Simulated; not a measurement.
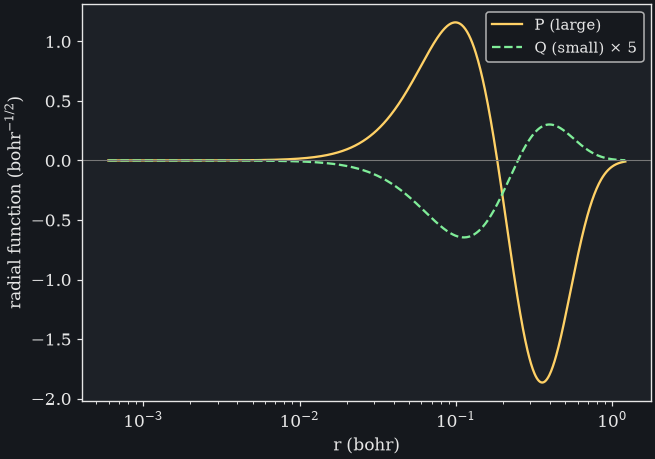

Po³⁶⁺ (Z = 84, 48 electrons) in the configuration [Kr] 4d10 4f2 (4f5/2: 2). Computed with the in-house radial solver: Dirac Kohn-Sham, PBE, spin-unpolarised, spherical densities, finite nucleus.

The plot shows the large and small radial components of the 4d5/2 spinor.

Read the plot.

Answer. The spinor has κ = −3: the large component has l = 2 and 1 radial node (r = 0.184 bohr), the small one has l = 3. The small component carries 0.26 % of the norm; ⟨r⟩ = 0.374 bohr and the eigenvalue is −1710 eV.

The run behind this took 0.15 s of wall time on one thread (processor not recorded).
